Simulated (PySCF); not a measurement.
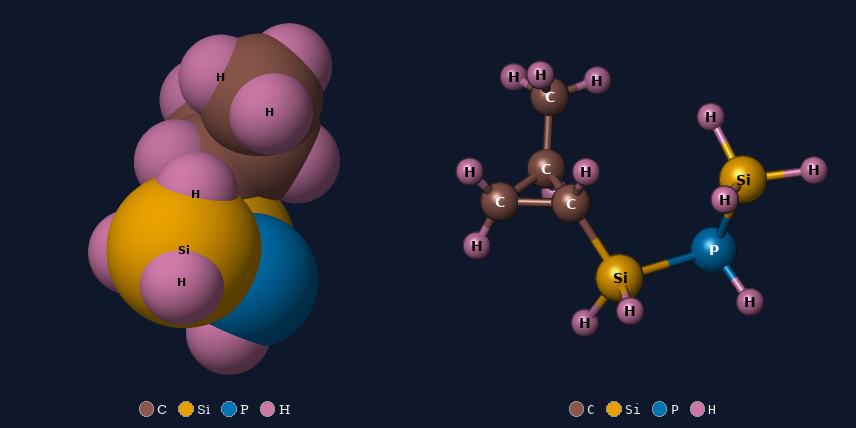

The same structure drawn twice, from different directions.

The computed structure is the end point of a PBE0-D3(BJ)/def2-SVP optimisation. No frequency run is at hand to confirm it as a minimum.

Describe the molecule.

Formula C₄H₁₃PSi₂. Its SMILES string is `C[C@@H]1C[C@H]1[SiH2]P[SiH3]`. Independent rings (smallest set): 1 of 3 members. Among its groups: Si–H bond. This geometry has C1 symmetry. Coordination, clear cases only: 1 C tetrahedral; 2 Si tetrahedral; 1 P trigonal pyramidal.

Time and hardware: the PBE0-D3(BJ)/def2-SVP geometry optimisation behind this (20 atoms in its input) took 12 min of wall time on one thread of Intel Xeon at 2.5 GHz, with a peak memory of 0.76 GiB. The host was shared with other jobs.
